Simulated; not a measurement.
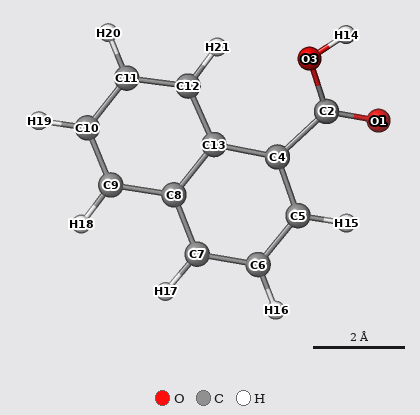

The input geometry (ball-and-stick view, seen on its broad side; atoms are numbered from 1 in the order of the input).

Run report: C$_{11}$H$_{8}$O$_{2}$, single-point calculation

- system: C$_{11}$H$_{8}$O$_{2}$
- method: RKS revPBE0/def2-TZVPPP

The geometry comes from this level: PBE0-D4/def2-TZVP.

Input
```yaml
crystal:
  periodic: [false, false, false]
  atoms:
    - {symbol: O, position_ang: [-0.758425, -1.800014, -3.127376]}
    - {symbol: C, position_ang: [-0.136909, -1.590316, -2.116794]}
    - {symbol: O, position_ang: [1.015327, -2.237873, -1.866396]}
    - {symbol: C, position_ang: [-0.586522, -0.660024, -1.048163]}
    - {symbol: C, position_ang: [-1.934475, -0.383285, -1.081704]}
    - {symbol: C, position_ang: [-2.539338, 0.445796, -0.130585]}
    - {symbol: C, position_ang: [-1.776716, 1.011036, 0.851302]}
    - {symbol: C, position_ang: [-0.387035, 0.780705, 0.913715]}
    - {symbol: C, position_ang: [0.387774, 1.398701, 1.919339]}
    - {symbol: C, position_ang: [1.737812, 1.208089, 1.983142]}
    - {symbol: C, position_ang: [2.365264, 0.388485, 1.030366]}
    - {symbol: C, position_ang: [1.643750, -0.231945, 0.046879]}
    - {symbol: C, position_ang: [0.241582, -0.068581, -0.045546]}
    - {symbol: H, position_ang: [1.160158, -2.811409, -2.632296]}
    - {symbol: H, position_ang: [-2.524476, -0.836246, -1.868488]}
    - {symbol: H, position_ang: [-3.605586, 0.631099, -0.178471]}
    - {symbol: H, position_ang: [-2.227343, 1.654985, 1.599309]}
    - {symbol: H, position_ang: [-0.115802, 2.035564, 2.638776]}
    - {symbol: H, position_ang: [2.324694, 1.688534, 2.757201]}
    - {symbol: H, position_ang: [3.438910, 0.244343, 1.072401]}
    - {symbol: H, position_ang: [2.152857, -0.856843, -0.669510]}
basis:
  gaussian: {orbitals: def2-TZVPPP}
hamiltonian: {xc: {name: revPBE0}}
output: {forces: true}
```

Run as:
```bash
dft run in.yaml --threads 5 --pin off --events-out ev --progress --plain --max-ram 66560MiB --backend cpu
```

The program's output
```
Error: [file] can't be read: No such file or directory (os error 2)
```

What the run reported

```tsv
quantity	value
outcome	refused by the program
hardware	5 CPU threads, shared host
```

Diagnosis

The input was spoiled on purpose: basis. The program refused the input: “[file] can't be read: No such file or directory (os error 2)”

Time and hardware: the run behind this (21 atoms in its input) lasted 0.05 s of wall time on 5 threads of AMD EPYC 7R13. The machine was shared, and the program was a development build.
